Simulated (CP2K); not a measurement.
# 2-carboxypyridine: bond lengths and angles

2-carboxypyridine (C₆H₅NO₂), its geometry optimised with PBE in CP2K. Hydrogen atoms carry no label.

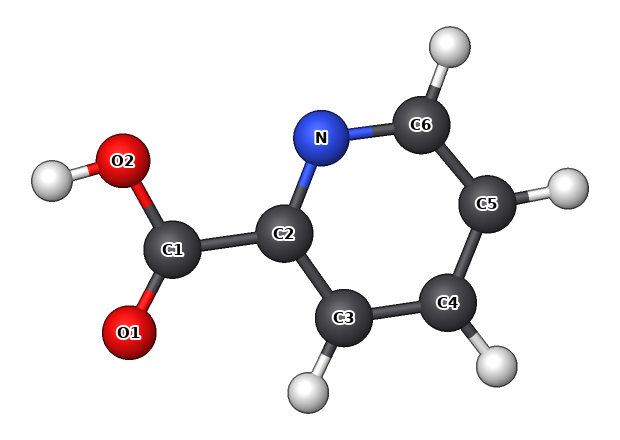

The atoms other than hydrogen don't lie in one plane. Among the bonds without hydrogen the shortest is an O–C bond with 1.226 Å, the longest a C–C bond with 1.501 Å.

| bond | length (Å) |
| --- | --- |
| O1–C1 | 1.226 |
| C1–O2 | 1.363 |
| C1–C2 | 1.501 |
| C2–C3 | 1.401 |
| C2–N | 1.347 |
| C3–C4 | 1.395 |
| C4–C5 | 1.396 |
| C5–C6 | 1.401 |
| C6–N | 1.340 |

| angle | degrees |
| --- | --- |
| O1–C1–O2 | 123.1 |
| O1–C1–C2 | 124.6 |
| O2–C1–C2 | 112.4 |
| C1–C2–C3 | 118.5 |
| C1–C2–N | 117.7 |
| C3–C2–N | 123.8 |
| C2–C3–C4 | 118.4 |
| C3–C4–C5 | 118.6 |
| C4–C5–C6 | 118.6 |
| C5–C6–N | 123.7 |
| C2–N–C6 | 116.9 |

Measured cost: 5.9 min on 2 threads of Arm Neoverse V1, shared host (CP2K, relaxation, PBE, C6H5NO2, 14 atoms, basis TZV2P-MOLOPT).
